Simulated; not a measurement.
**Ni3Ge: a trial structure relaxed**

Aim: relax a trial structure of Ni3Ge and see where it ends.

Program: an electronic-structure code. Level of theory: DFT PBE, scalar-relativistic, plane waves, PAW. These are calculated values, not measurements.

### 1 The starting structure

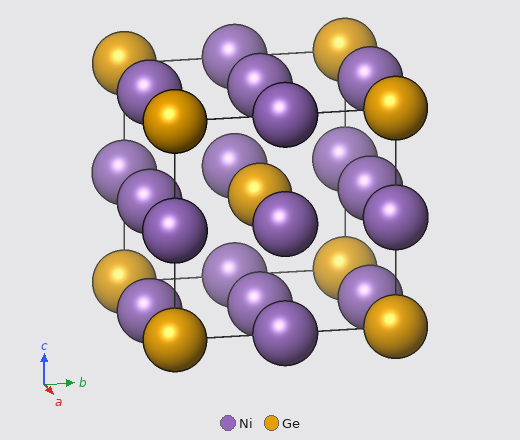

The starting structure, seen slightly off an axis (nickel purple, germanium amber). Atoms on the faces are drawn again on the opposite ones. The cell drawn here is the conventional one.

Coordinates:

```
CELL_PARAMETERS angstrom
-2.47305 2.47305 2.47305
2.47305 -2.47305 2.47305
2.47305 2.47305 -2.47305
ATOMIC_POSITIONS crystal
Ni 0.00000 0.50000 0.50000
Ni 0.50000 0.00000 0.50000
Ni 0.50000 0.50000 0.00000
Ge 0.00000 0.00000 0.00000
```

Recipe of the guess: random cell by space group and Wyckoff sites (Im-3m, No. 229). Its size is a rough estimate.

### 2 Probe: one point on a coarse mesh

input.yaml reads:

```yaml
crystal:
  lattice:
    - [-2.47304834, 2.47304834, 2.47304834]
    - [2.47304834, -2.47304834, 2.47304834]
    - [2.47304834, 2.47304834, -2.47304834]
  atoms:
    - { symbol: Ni, position: [0.0, 0.5, 0.5], spin: 2.0 }
    - { symbol: Ni, position: [0.5, 0.0, 0.5], spin: 2.0 }
    - { symbol: Ni, position: [0.5, 0.5, 0.0], spin: 2.0 }
    - { symbol: Ge, position: [0.0, 0.0, 0.0] }
basis:
  ecutwfc: 420
kpoints:
  mp_grid: { grid: [6, 6, 6] }
hamiltonian:
  xc: pbe
scf:
  occupations: { method: gaussian, width: 0.1 }
  lower_state_search: "off"
output:
  forces: true
  stress: true
  eigenvalues: true
  populations: true
magnetization:
  spin_polarized: true
```

Command:

```console
$ dft run input.yaml --threads 1 --pin off --max-ram 2560MiB --backend cpu --events-out ev --progress --plain --runs-dir out
```

Standard output, cut to the lines that bear on the results:

```text
[...]
SCF converged after 16 iterations
Magnetization: 0.2723 μB (34.1361 up, 33.8639 down)
Absolute magnetization: 0.2953 μB (∫|ρ↑−ρ↓|, with the PAW one-centre terms)
Spin contamination: 0.0012 ħ² per cell (⟨S²⟩ above its minimum at these occupations)
Per-site moments (μB) at R_I (Å): [(0.09420303943834296, 1.02013244025), (0.0942030394383434, 1.02013244025), (0.09420303943834286, 1.02013244025), (-0.001072066561857627, 1.02013244025)]
Free energy (F): -21812.531748 eV
[...]
E sigma→0 (E₀):  -21812.514770 eV
Entropy (-TS):   -0.033957 eV (-8.489 meV/atom)
Fermi energy:    12.229198 eV
[...]
--- Forces (eV/Å), atoms counted from 1 ---
  atom   1  Ni    -0.00000000    -0.00000000     0.00000000
  atom   2  Ni     0.00000000     0.00000000     0.00000000
  atom   3  Ni     0.00000000     0.00000000     0.00000000
  atom   4  Ge    -0.00000000     0.00000000    -0.00000000
[...]
--- Stress (GPa, compression-positive) ---
      -12.009303      -0.000000      -0.000000
       -0.000000     -12.009303       0.000000
       -0.000000       0.000000     -12.009303
  P = ⅓ Tr σ = -12.0093 GPa (-120.093 kbar)
--- Band table (eV; the first three rows and the last of 32) ---
[...]
--- Löwdin populations: 4 sites ---
  site symbol       q [e]    m [muB]
     0     Ni     17.6643     0.0929
     1     Ni     17.6643     0.0929
     2     Ni     17.6643     0.0929
     3     Ge     14.5447    -0.0005
  spilling = 0.006799 (of n_electrons = 68.000000)
```

Wall time 8.8 s (1 thread of Arm Neoverse V2, shared host); peak memory 0.37 GiB.

By site:

```
atom  moment in the atom's sphere (μB)  Löwdin electrons
 Ni1                              0.09             17.66
 Ni2                              0.09             17.66
 Ni3                              0.09             17.66
 Ge4                              0.00             14.54
```

The Löwdin counts miss 0.46 of the 68 electrons, which the atomic orbitals do not span, so they are no charges.

From the probe: pressure -12.0 GPa, largest force 0.00 eV/Å, gap on this mesh none (metal). A guess like this is first relaxed loosely on the coarse mesh.

### 3 Rough relaxation on the coarse mesh

Edit input.yaml of step 2 so:

```diff
@@ -26 +26,6 @@
   spin_polarized: true
+relax:
+  adjacent_minimum: "off"
+  f_tol: 0.04
+  max_steps: 70
+  cell: { stress_tol: 0.4 }
```

Command:

```console
$ dft run input.yaml --threads 1 --pin off --max-ram 2560MiB --backend cpu --events-out ev --progress --plain --runs-dir out
```

Standard output:

```text
Warning: RAYON_NUM_THREADS=1 ignored (pool sized by the plan → 1); use --threads N
Engine: dft, aarch64-unknown-linux-gnu
Pseudopotentials: kind: paw
Pseudopotential: Ni, paw, valence charge 18, recommended cutoff 420 eV (normal), Ni.paw
Pseudopotential: Ge, paw, valence charge 14, recommended cutoff 420 eV (normal), Ge.paw
Functional definition: PBE
  parameter kappa = 0.804
  parameter beta = 0.06672455060314922
  exchange = pbe_x(kappa = kappa, mu = beta*pi^2/3)
  correlation = pbe_c(beta = beta)
Crystal: 4 atoms, lattice volume = 60.500 Å³
Basis set: ecut = 420 eV, 1205 PW (Γ), exchange–correlation on 60×60×60 points (8 copies of the dense FFT grid, shifted against one another)
Bands: 45, of which v1, the nominal top of the filled ones, is band 34 counted from 1 (33 counted from 0)
Symmetry: 48 space group operations
Space group: Im-3m (ITA 229), of the structure as read, at distance tolerance 3.9e-5 Å
Magnetic group: BNS 229.140 (UNI 1642), of the structure as read, at distance tolerance 3.9e-5 Å
k-points: 16 of 216
Non-local potential: Ni, projectors of the file, l = 0: 3, l = 1: 2, l = 2: 3, l = 3: 1
Non-local potential: Ge, projectors of the file, l = 0: 2, l = 1: 2, l = 2: 3, l = 3: 1
PAW form: soft (Blöchl's): semilocal exchange-correlation on the pseudo side does not see the compensation charge
PAW one-centre angular grid: Ni, 590 points (default); XC on 64 Gauss nodes
PAW one-centre angular grid: Ge, 590 points (default); XC on 64 Gauss nodes
Initial density: superposition of atomic densities (chi_scale 0.1, normalization cell)
Starting moments: Σ|m| = 6 μB on 3 of 4 sites
Initial wavefunctions: pseudopotential atomic-orbital guess
Functional: x = pbe(κ = 0.804, μ = 0.2195149727645171), c = pbe(β = 0.06672455060314922)
SCF iter   1: F=—  HF=-21812.657824 eV  |F-HF|=—  |Δ(HF+E_count)|=         —  Δρ=2.23e-1 (↑7.39e-2 ↓2.23e-1)  dr2=1.21e1  dr2_m=1.18e1  M=1.292 μB ∫|m|=1.818 μB  β_m=0.30  ethr=3.10e-3  ⟨swp⟩=6.1  Hψ=4898  notcnv=0  defer=11
preconditioner: auto → Kerker (q_TF=auto, 2.782 Å⁻¹)  [metal: Δε(μ)=0.032 eV  Ē_g=14.115 eV  σ=0.100 eV  W_gap=0.18  n_scr=18 (ndim 8)  ℏωp=31.7 eV  f_vac=0.000  D(μ)=6.55/eV (n_scr^D=86)]
spin=Collinear: Kerker preconditioning applied to the charge; magnetization (m = ρ↑ − ρ↓) channel mixes plain (no charge-response kernel on spin).
SCF iter   2: F=—  HF=-21811.602568 eV  |F-HF|=—  |Δ(HF+E_count)|=    1.06e0  Δρ=1.25e-1 (↑1.25e-1 ↓9.82e-2)  dr2=3.62e-1  dr2_m=6.84e0  M=2.269 μB ∫|m|=2.762 μB  β_m=0.30  ethr=3.10e-3  ⟨swp⟩=3.0  Hψ=2744  notcnv=0  defer=144
Mixer restart at iter 2: flushing history
spin-set hold released at iteration 2 (the charge has settled, or the pull on large starting moments outlasts its swing): the magnetisation degrees of freedom join the quasi-Newton model from the next iteration; the mixer history was flushed
SCF iter   3: F=—  HF=-21811.909362 eV  |F-HF|=—  |Δ(HF+E_count)|=   3.07e-1  Δρ=1.09e-1 (↑8.20e-2 ↓1.09e-1)  dr2=8.14e-1  dr2_m=5.03e0  M=1.862 μB ∫|m|=2.283 μB  β_m=0.65  ethr=5.33e-4  ⟨swp⟩=2.3  Hψ=2652  notcnv=0  defer=138
SCF iter   4: F=—  HF=-21812.710145 eV  |F-HF|=—  |Δ(HF+E_count)|=   8.01e-1  Δρ=7.34e-2 (↑7.34e-2 ↓1.52e-2)  dr2=2.21e0  dr2_m=5.63e-1  M=1.730 μB ∫|m|=2.044 μB  β_m=0.70  ethr=5.33e-4  ⟨swp⟩=3.0  Hψ=3114  notcnv=0  defer=138
SCF iter   5: F=—  HF=-21812.518315 eV  |F-HF|=—  |Δ(HF+E_count)|=   1.92e-1  Δρ=1.66e-2 (↑1.66e-2 ↓3.49e-3)  dr2=7.40e-2  dr2_m=4.54e-2  M=0.883 μB ∫|m|=1.063 μB  β_m=0.85  ethr=5.33e-4  ⟨swp⟩=2.6  Hψ=2918  notcnv=0  defer=138
SCF iter   6: F=—  HF=-21812.536920 eV  |F-HF|=—  |Δ(HF+E_count)|=   1.86e-2  Δρ=6.31e-3 (↑6.31e-3 ↓5.81e-3)  dr2=6.09e-2  dr2_m=3.97e-4  M=0.645 μB ∫|m|=0.718 μB  β_m=0.89  ethr=1.09e-4  ⟨swp⟩=2.0  Hψ=1938  notcnv=0  defer=138
SCF iter   7: F=—  HF=-21812.531227 eV  |F-HF|=—  |Δ(HF+E_count)|=   5.69e-3  Δρ=2.96e-3 (↑6.94e-4 ↓2.96e-3)  dr2=2.20e-3  dr2_m=1.63e-3  M=0.522 μB ∫|m|=0.566 μB  β_m=0.86  ethr=8.96e-5  ⟨swp⟩=2.0  Hψ=1921  notcnv=0  defer=138
SCF iter   8: F=—  HF=-21812.531162 eV  |F-HF|=—  |Δ(HF+E_count)|=   6.54e-5  Δρ=2.66e-3 (↑5.45e-4 ↓2.66e-3)  dr2=1.94e-3  dr2_m=1.28e-3  M=0.502 μB ∫|m|=0.542 μB  β_m=0.93  ethr=3.24e-6  ⟨swp⟩=2.0  Hψ=1656  notcnv=0  defer=138
SCF iter   9: F=—  HF=-21812.531260 eV  |F-HF|=—  |Δ(HF+E_count)|=   9.85e-5  Δρ=9.42e-4 (↑9.42e-4 ↓9.40e-4)  dr2=8.47e-6  dr2_m=4.80e-4  M=0.462 μB ∫|m|=0.497 μB  β_m=0.87  ethr=2.85e-6  ⟨swp⟩=1.5  Hψ=1532  notcnv=0  defer=138
SCF iter  10: F=—  HF=-21812.531460 eV  |F-HF|=—  |Δ(HF+E_count)|=   2.00e-4  Δρ=8.55e-4 (↑8.55e-4 ↓4.99e-4)  dr2=7.59e-5  dr2_m=2.48e-4  M=0.424 μB ∫|m|=0.455 μB  β_m=0.93  ethr=1.25e-8  ⟨swp⟩=2.4  Hψ=2409  notcnv=0  defer=138
SCF iter  11: F=—  HF=-21812.531702 eV  |F-HF|=—  |Δ(HF+E_count)|=   2.42e-4  Δρ=3.90e-4 (↑3.90e-4 ↓1.03e-4)  dr2=5.90e-5  dr2_m=2.89e-5  M=0.337 μB ∫|m|=0.363 μB  β_m=0.97  ethr=1.25e-8  ⟨swp⟩=2.9  Hψ=2676  notcnv=0  defer=138
SCF iter  12: F=—  HF=-21812.531746 eV  |F-HF|=—  |Δ(HF+E_count)|=   4.33e-5  Δρ=1.38e-4 (↑8.39e-5 ↓1.38e-4)  dr2=6.22e-6  dr2_m=4.62e-6  M=0.259 μB ∫|m|=0.280 μB  β_m=0.98  ethr=1.25e-8  ⟨swp⟩=2.9  Hψ=2641  notcnv=0  defer=138
SCF iter  13: F=—  HF=-21812.531749 eV  |F-HF|=—  |Δ(HF+E_count)|=   3.05e-6  Δρ=4.32e-5 (↑4.32e-5 ↓2.59e-5)  dr2=8.23e-7  dr2_m=6.54e-8  M=0.274 μB ∫|m|=0.297 μB  β_m=0.88  ethr=9.14e-9  ⟨swp⟩=2.2  Hψ=1989  notcnv=0  defer=138
SCF iter  14: F=—  HF=-21812.531748 eV  |F-HF|=—  |Δ(HF+E_count)|=   2.10e-7  Δρ=1.35e-5 (↑5.31e-6 ↓1.35e-5)  dr2=1.03e-7  dr2_m=2.96e-8  M=0.271 μB ∫|m|=0.294 μB  β_m=0.94  ethr=1.21e-9  ⟨swp⟩=2.1  Hψ=2022  notcnv=0  defer=138
iter 15 did not close the SCF: its close was put off for a magnetic moment that had not settled (scf_convergence_deferred on its scf_iter line)
SCF iter  15: F=-21812.531748 eV  HF=-21812.531748 eV  |F-HF|=4.39e-9  |Δ(HF+E_count)|=   3.42e-8  Δρ=3.54e-6 (↑2.54e-6 ↓3.54e-6)  dr2=8.96e-9  dr2_m=2.59e-9  M=0.272 μB ∫|m|=0.295 μB  β_m=0.97  ethr=1.47e-10  ⟨swp⟩=9.4  Hψ=6225  notcnv=0
iter 16 did not close the SCF: its close was put off until two iterations running show no level that it waits for move by more than its bar (scf_convergence_deferred on its scf_iter line)
SCF iter  16: F=-21812.531748 eV  HF=-21812.531748 eV  |F-HF|=1.06e-10  |Δ(HF+E_count)|=   3.34e-9  Δρ=5.67e-7 (↑5.67e-7 ↓4.70e-7)  dr2=2.34e-10  dr2_m=5.52e-11  M=0.272 μB ∫|m|=0.295 μB  β_m=0.98  ethr=1.32e-11  ⟨swp⟩=2.0  Hψ=3749  notcnv=0
SCF iter  17: F=-21812.531748 eV  HF=-21812.531748 eV  |F-HF|=2.33e-10  |Δ(HF+E_count)|=  1.24e-10  Δρ=4.76e-7 (↑2.84e-7 ↓4.76e-7)  dr2=2.04e-10  dr2_m=1.09e-11  M=0.272 μB ∫|m|=0.295 μB  ethr=1.00e-12  ⟨swp⟩=1.5  Hψ=3394  notcnv=0
SCF 1 converged in 17 iterations: F = -21812.531748 eV  dr2 = 2.04e-10
relax step   1: F+E_penalty+E_count = -21812.53174840 eV  Δ(F+E_penalty+E_count) = +0.000e0 eV  max|allowed force component| = 2.456e-29 eV/Å  Δτ_max = 0.0000 Å  P = -12.009 GPa  Ω = 60.500 Å³  (17 SCF iters, dr2 threshold 1.00e-7 eV, accepted)
[... 24 lines left out ...]
relax step   2: F+E_penalty+E_count = -21812.78103071 eV  Δ(F+E_penalty+E_count) = -2.493e-1 eV  max|allowed force component| = 2.551e-29 eV/Å  Δτ_max = 0.0000 Å  P = -5.061 GPa  Ω = 56.003 Å³  energy of the carried Pulay correction = +1.287e-3 eV  (13 SCF iters, dr2 threshold 4.00e-7 eV, accepted)
[... 21 lines left out ...]
relax step   3: F+E_penalty+E_count = -21812.81609085 eV  Δ(F+E_penalty+E_count) = -3.506e-2 eV  max|allowed force component| = 2.389e-29 eV/Å  Δτ_max = 0.0000 Å  P = +1.595 GPa  Ω = 53.129 Å³  energy of the carried Pulay correction = +2.163e-3 eV  (11 SCF iters, dr2 threshold 4.00e-7 eV, accepted)
[... 19 lines left out ...]
relax step   4: F+E_penalty+E_count = -21812.81887655 eV  Δ(F+E_penalty+E_count) = -2.786e-3 eV  max|allowed force component| = 2.309e-29 eV/Å  Δτ_max = 0.0000 Å  P = -0.126 GPa  Ω = 53.791 Å³  energy of the carried Pulay correction = +1.958e-3 eV  (11 SCF iters, dr2 threshold 4.00e-7 eV, accepted)
[... 13 lines left out ...]
relax step   5: F+E_penalty+E_count = -21812.81588610 eV  Δ(F+E_penalty+E_count) = +2.990e-3 eV  max|allowed force component| = 2.400e-29 eV/Å  Δτ_max = 0.0000 Å  P = -0.080 GPa  Ω = 53.791 Å³  stress off target by 7.99e-2 GPa  SCF on the basis re-selected at this cell (its energy is not comparable with the rows above)  (7 SCF iters)
basis re-selected at this cell: Δ(F+E_penalty+E_count) = +2.990e-3 eV, ΔP = +0.046 GPa vs the last step (what re-selecting the basis moved, of the pressure what is left beyond the Pulay correction that the steps carried, after the strain that the cell walked since its last selection, with what the two solves' SCF thresholds leave and, on support functions, any second-order correction that the steps lacked; it is no measure of the basis error at this ecutwfc). This SCF's stress stands 7.99e-2 GPa from its target on what of the cell is left free (relax.cell.stress_tol is 4.00e-1 GPa) and its largest allowed force component is 2.40e-29 eV/Å (relax.f_tol is 4.00e-2 eV/Å): within both
SCF converged after 7 iterations
Magnetization: -0.0000 μB (34.0000 up, 34.0000 down)
Absolute magnetization: 0.0000 μB (∫|ρ↑−ρ↓|, with the PAW one-centre terms)
Spin contamination: 0.0000 ħ² per cell (⟨S²⟩ above its minimum at these occupations)
Per-site moments (μB) at R_I (Å): [(-3.557927054336256e-6, 0.9809335615434511), (-3.5579270545540273e-6, 0.9809335615434511), (-3.557927054505118e-6, 0.9809335615434511), (7.67890116077306e-8, 0.9809335615434511)]
Free energy (F): -21812.815886 eV
Harris-Foulkes:  -21812.815886 eV  (|F-HF|=2.58e-10)
Internal energy: -21812.791582 eV  (E = F + TS)
E sigma→0 (E₀):  -21812.803734 eV
Entropy (-TS):   -0.024304 eV (-6.076 meV/atom)
Fermi energy:    14.331150 eV
--- Per-component energies (eV) ---
  E_band       = -1093.377820
  E_kinetic    = 964.369745
  E_local      = -13672.037471  (includes V_loc(G=0)·N_el)
  E_nonlocal   = 2341.475438
  E_hartree    = 5789.544202
  E_xc         = -327.838298
  E_vxc        = -389.786628  (∫ρ·V_xc dr)
  E_paw        = -6924.072973  (= ΣΔE_a)
  E_vpaw       = -1916.488734  (= ΣTr[D̂ρ^β])
  E_aug_tail   = 0.001704  (compensation charges beyond the density's cutoff)
  E_ewald      = -9984.233930
  E_smearing   = -0.024304  (= −TS)
  E_closure    = 0.000000  (closes the sum)
  Σ components = -21812.815886   (vs F -21812.815886, Δ=0.00e0)
--- Forces (eV/Å), atoms counted from 1 ---
  atom   1  Ni     0.00000000    -0.00000000     0.00000000
  atom   2  Ni     0.00000000     0.00000000    -0.00000000
  atom   3  Ni     0.00000000     0.00000000     0.00000000
  atom   4  Ge    -0.00000000     0.00000000    -0.00000000
  max |Σ_I F_I| component: 7.97e-29 eV/Å
--- Stress (GPa, compression-positive) ---
       -0.079899      -0.000000      -0.000000
        0.000000      -0.079899       0.000000
       -0.000000       0.000000      -0.079899
  P = ⅓ Tr σ = -0.0799 GPa (-0.799 kbar)
--- Band table (eV; the first three rows and the last of 32) ---
  k-point 0 ↑: bands = ["-88.2814", "-88.2502", "-88.2502", "-48.8482", "-48.8482", "-48.8482", "-48.6916", "-48.6916", "-48.6916", "-48.5036", "-48.5036", "-48.5036", "-10.0011", "-10.0011", "-9.9546", "-9.9546", "-9.9546", "3.4904", "11.0523", "11.2629", "11.2629", "11.2629", "11.6850", "11.6850", "13.4456", "13.4456", "13.6301", "13.6301", "13.6301", "14.2749", "14.2749", "14.2749", "14.7428", "14.7428", "14.7428", "15.2585", "18.2293", "19.0323", "19.0323", "19.0323", "23.3270", "23.3270", "23.4636", "23.4636", "23.4636"]
[... 3 lines left out ...]
--- Relaxed structure (4 steps of the walk, 4 accepted, 1 SCFs on fresh bases) ---
  F+E_penalty+E_count = -21812.81588610 eV   max|allowed force component| = 2.400e-29 eV/Å   (the final SCF, on the basis selected at the relaxed cell)
  cell:  # Å, volume = 53.7907 Å³
    - [-2.378020755256851, 2.378020755256851, 2.378020755256851]
    - [2.378020755256851, -2.378020755256851, 2.378020755256851]
    - [2.378020755256851, 2.378020755256851, -2.378020755256851]
  atoms:
    - { symbol: Ni, position: [-1.6244297064535033e-34, 0.5, 0.5] }
    - { symbol: Ni, position: [0.5, -2.1399449336524765e-35, 0.5] }
    - { symbol: Ni, position: [0.5, 0.5, -6.418072328844373e-35] }
    - { symbol: Ge, position: [-3.244865040392099e-36, 5.597392194620422e-35, 3.163743414335281e-35] }
--- Löwdin populations: 4 sites ---
  site symbol       q [e]    m [muB]
     0     Ni     17.6690    -0.0000
     1     Ni     17.6690    -0.0000
     2     Ni     17.6690    -0.0000
     3     Ge     14.5236     0.0000
  spilling = 0.006903 (of n_electrons = 68.000000)
```

It took 34 s on 1 thread of Arm Neoverse V2, shared host; peak memory 0.38 GiB.

Relaxation path:

```csv
step,energy from step 1 (eV/cell),largest force component (eV/Å),pressure (GPa),volume (Å³)
1,0.0000,0.0000,-12.01,60.50
2,-0.2493,0.0000,-5.06,56.00
3,-0.2843,0.0000,1.60,53.13
4,-0.2871,0.0000,-0.13,53.79
5,-0.2841,0.0000,-0.08,53.79
```

Step 1 is the start. Step 5 repeats the geometry before it on a plane-wave basis chosen anew for that cell, so its energy need not be comparable with the rows above.

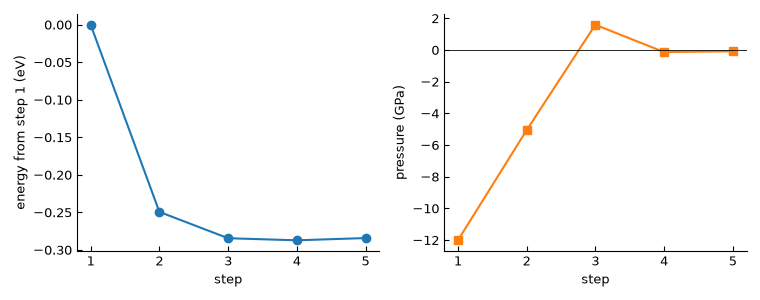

Energy and pressure along the relaxation.

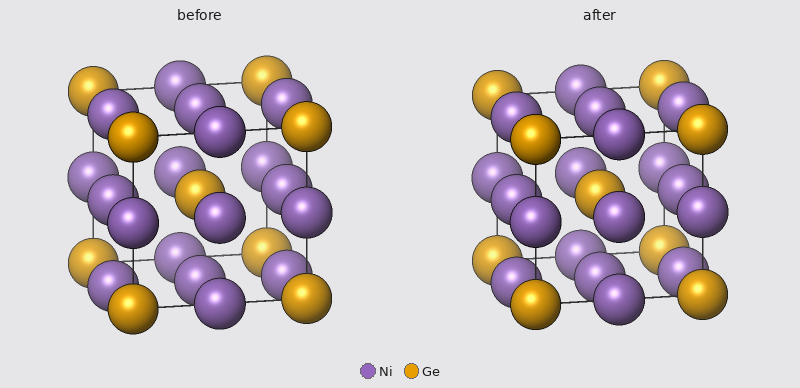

The structure before (left) and after (right) the relaxation, drawn at the same scale.

Lengths and angles in the start's conventional setting:

|  | before | after | change |
| --- | --- | --- | --- |
| a (Å) | 4.946 | 4.756 | -3.8 % |
| b (Å) | 4.946 | 4.756 | -3.8 % |
| c (Å) | 4.946 | 4.756 | -3.8 % |
| volume (Å³/atom) | 15.13 | 13.45 | -11.1 % |
| shortest distance (Å) | 2.473 | 2.378 | -3.8 % |
| space group (0.01 Å) | Im-3m | Im-3m | same |

The run keeps the 48 symmetry operations of the start, so it could not have lowered the symmetry.

By site:

```
atom  Löwdin electrons
 Ni1             17.67
 Ni2             17.67
 Ni3             17.67
 Ge4             14.52
```

The Löwdin counts miss 0.47 of the 68 electrons, which the atomic orbitals do not span, so they are no charges.

[end of part 1 of 2]
